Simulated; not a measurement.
```xyz
5
Lattice="3.1625 0.0000 0.0000 -1.5813 2.7388 0.0000 0.0000 0.0000 9.5115" Properties=species:S:1:pos:R:3 pbc="T T T"
Hf    0.0000    1.8259    2.4297
Hf    1.5813    0.9129    7.0818
Hf    0.0000    0.0000    0.0000
F     1.5813    0.9129    3.7596
F     0.0000    1.8259    5.7519
```

Space group P-3m1; a generated structure, not necessarily the stable one; changed on purpose from its base cell (volume × 0.88, shape and atoms relaxed); computed pressure about 6 GPa in this cell.

Theory: DFT PBE, scalar-relativistic, plane waves, PAW.

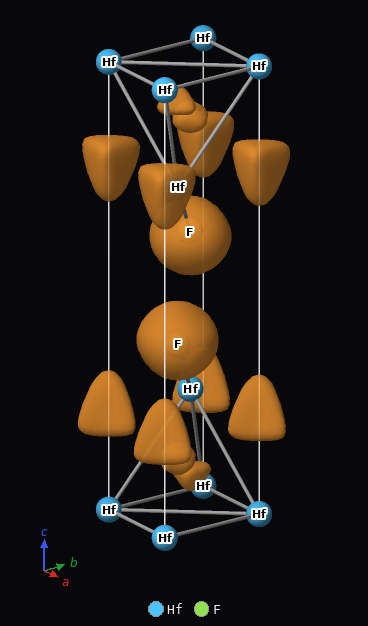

Hf₃F₂. Isosurface of the ELF at 0.65 (orange), seen slightly off an axis. Only the valence region is drawn (cores and ρ < 0.01 e/Å³ removed). Sticks mark near contacts.

Core electrons are frozen (PAW), and the valence fields are smoothed inside the atomic spheres.

What do the ELF domains correspond to?

Answer. The ELF exceeds this value in two regions wrapped around F (the valence shell of each) and six pockets between the atoms, centred on no nucleus (multi-centre or interstitial), counted in one cell of 5 atoms. Regions shared between cells count once. Along the contacts the grid gives the following. Hf–F (2.26 Å): the ELF peaks at about 0.80 in the valence shell of F, 0.6 Å from its nucleus, and drops to about 0.10 between the two atoms: no shared electron pair shows on this line. Hf–Hf (3.04 Å): the ELF is about 0.25 at the midpoint (no localised pair shows between them).

Does the calculation make it a metal, or give it a gap?

Answer. It is gapless in this calculation (a metal or semimetal).

The PBE fixed-volume relaxation behind this (5 atoms in its input) took 4 min of wall time on one thread of Intel Xeon at 2.5 GHz (Skylake/Cascade Lake), with a peak memory of 0.56 GiB. Command: `dft run input.yaml --threads 1 --pin off --max-ram 2560MiB --backend cpu --events-out ev --progress --plain --runs-dir out`. The host was shared, so the time is rough. The program was a development build.
